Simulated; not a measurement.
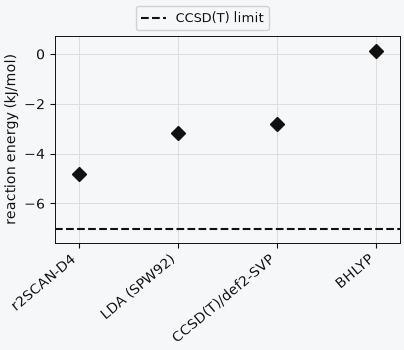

Electronic reaction energy of CH₅ClOSi (O[SiH2]CCl) + HCl (Cl) → CH₄Cl₂Si (ClC[SiH2]Cl) + H₂O (O) (SMILES in brackets) at several levels (functionals in def2-TZVPP unless a basis is named), isolated molecules at PBE0-D4 triple-zeta geometries, minima by their frequencies, no zero-point or thermal terms. The line is frozen-core CCSD(T) at the basis limit (MP2 extrapolated from triple and quadruple zeta, plus CCSD(T) less MP2 in a smaller set). No dispersion term is added to BHLYP. The distance of CCSD(T)/def2-SVP to the limit includes basis error. The limit lies 5.2 kJ/mol from CCSD(T)/def2-TZVPP, so the line itself is uncertain by a part of that.

Question: What range do the values span, the line included?

Answer: From −7.0 kJ/mol (CCSD(T) limit) to 0.1 kJ/mol (BHLYP).

Question: Give the values.

Answer:
```csv
level,kJ/mol,less CCSD(T) limit
r2SCAN-D4,−4.8,2.2
LDA (SPW92),−3.2,3.8
CCSD(T)/def2-SVP,−2.8,4.2
BHLYP,0.1,7.2
CCSD(T) limit,−7.0,0.0
```

Caveats: one conformer of each flexible molecule.
